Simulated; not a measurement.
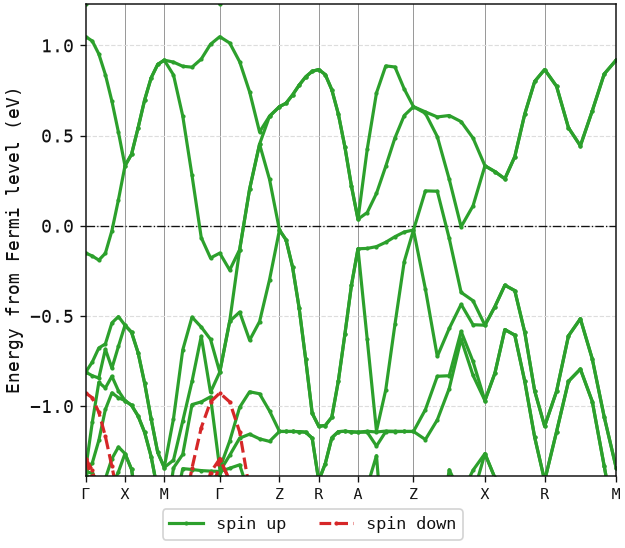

The picture comes from a calculation with the program.

Band structure. Energies are counted from the Fermi level. The path runs straight from each named point to the next. The path has few k points, so lines between them are rough.

### What lattice type does the k path imply?

A primitive tetragonal lattice: the path Γ–X–M–Γ–Z–R–A–Z–X–R–M runs through the special points of its Brillouin zone.

Input of the run:

```
crystal:
  lattice:
    - [4.53069506, 0.0, 0.0]
    - [0.0, 4.53069506, 0.0]
    - [0.0, 0.0, 2.97825999]
  atoms:
    - { symbol: Cr, position: [0.0, 0.0, 0.0], spin: 2.0 }
    - { symbol: Cr, position: [0.5, 0.5, 0.5], spin: 2.0 }
    - { symbol: O, position: [0.304, 0.304, 0.0] }
    - { symbol: O, position: [0.696, 0.696, 0.0] }
    - { symbol: O, position: [0.804, 0.196, 0.5] }
    - { symbol: O, position: [0.196, 0.804, 0.5] }
kpoints:
  mp_grid: { grid: [5, 5, 8], shift: [0, 0, 0] }
  band_path:
    path:
      - [0.0, 0.0, 0.0]
      - [0.0, 0.5, 0.0]
      - [0.5, 0.5, 0.0]
      - [0.0, 0.0, 0.0]
      - [0.0, 0.0, 0.5]
      - [0.0, 0.5, 0.5]
      - [0.5, 0.5, 0.5]
      - [0.0, 0.0, 0.5]
      - [0.0, 0.5, 0.0]
      - [0.0, 0.5, 0.5]
      - [0.5, 0.5, 0.0]
    npoints: 6
magnetization:
  spin_polarized: true
scf:
  occupations: { method: fermi_dirac }
  lower_state_search: "off"
  max_iter: 200
hamiltonian:
  pseudopotentials: { kind: paw }
  xc: r2scan
basis:
  ecutwfc: 500
  fft_grid_basis: typed
output:
  forces: true
  stress: true
  eigenvalues: true
  bader: true
  populations: true
  elf: true
  write_potential: true
  volumetric_format: npy
  dos:
    e_range: [-12, 8]
    de: 0.05
    projected: { site_lists: { Cr: [Cr], O: [O] } }
checkpoint:
  read: saved_state
```

### Metal or insulator? Look at both spins.

A half-metal: spin-up bands cross the Fermi level, while the spin-down bands leave a gap of 2.65 eV along the path around it. The cell's moment is 4.0 μB, a whole number as a half-metal requires.

### Which levels at R lie nearest to the Fermi level?

At R the nearest levels lie 1.11 eV below and 0.87 eV above the Fermi level.

The structure was built from a prototype or by substitution, so it need not be a known phase. The cell is at −17 GPa in this functional.

Timing: the run behind this (6 atoms in its input) needed 42 s of wall time on one thread (processor not recorded). The program was a development build.
